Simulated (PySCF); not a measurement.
# C3H5OS (doublet): what the fields show

```csv
atom,x (Å),y (Å),z (Å)
C,-1.2294,0.0488,-0.3480
C,0.0537,0.6178,0.0930
S,0.3273,2.1723,0.4220
C,1.1777,-0.4407,0.2871
O,0.7422,-1.6598,0.3189
H,-1.0555,-0.6438,-1.1726
H,-1.6217,-0.5647,0.4675
H,-1.9466,0.8185,-0.6185
H,1.7761,-0.2201,-0.6324
H,1.7849,-0.1237,1.1605
```

Geometry: GFN2-xTB.

These are results of UKS B3LYP, pcH-1 on C H O S, non-relativistic, mean-field spin-orbit, GIAO in PySCF 2.14.0, density-fitted response routines, not measurements.

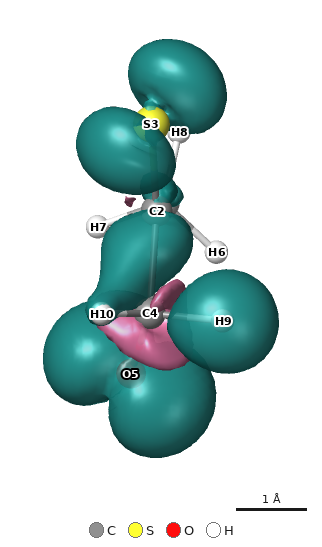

Figure 1. Isosurfaces of the spin density at +0.015 (teal) and −0.015 e/Å³ (pink), seen at an oblique angle.

Where is the unpaired spin?

The unpaired spin (1 electron) lies mostly on O5 (about 0.7), S3 (about 0.1) and H9 (about 0.1), in electrons by Hirshfeld's partition.

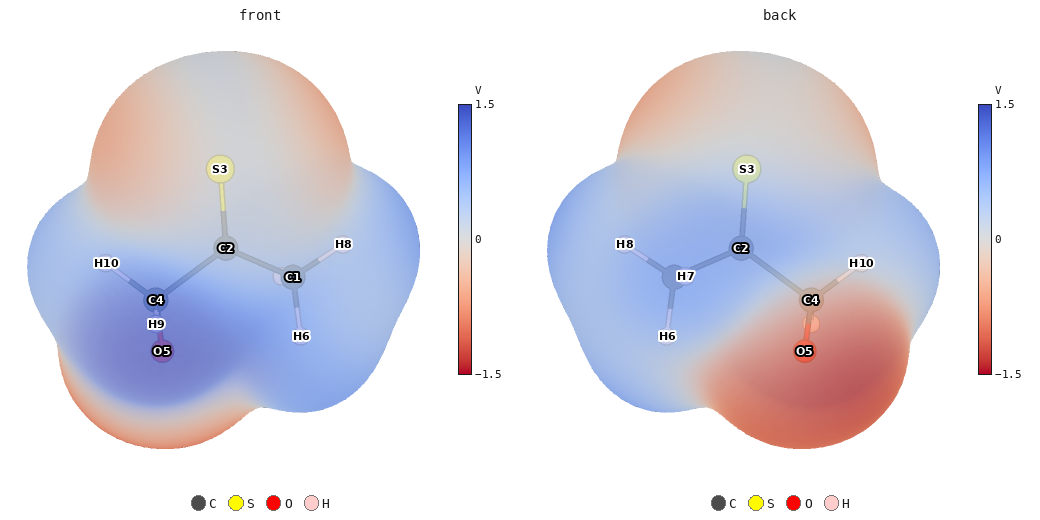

Figure 2. The electrostatic potential painted on the density surface at 0.001 e/bohr³, seen from the front and from behind; red is negative and blue positive.

Describe the electrostatic potential map.

The most negative region (about −1.2 V, or −28 kcal/mol for a unit charge) lies over O5, the most positive (about +1.2 V, or +28 kcal/mol for a unit charge) over H9. O5 is a likely acceptor of a hydrogen bond.

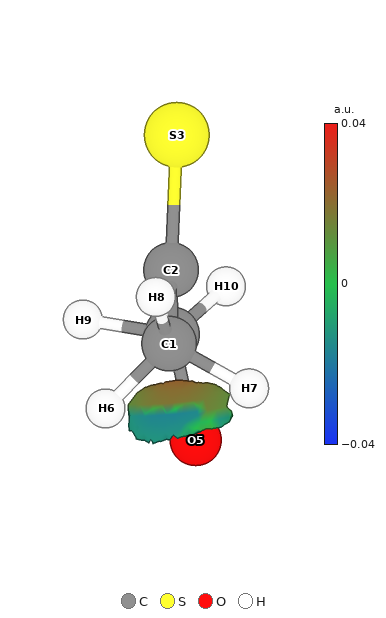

Figure 3. Non-covalent interaction (NCI) plot: the surface where the reduced density gradient is 0.5, for densities under 0.05 a.u., coloured by sign(λ₂)ρ; seen at an oblique angle.

What holds or crowds the atoms apart from the covalent bonds?

Between C1 and C2 on one side and O5 and C4 on the other: a weak contact, attractive (blue-green) on one side and crowded (olive to red) on the other.

The PySCF run behind this (10 atoms in its input) took 32 s of wall time on one thread of Arm Neoverse V2, with a peak memory of 0.72 GiB. The host was shared, so the time is rough.
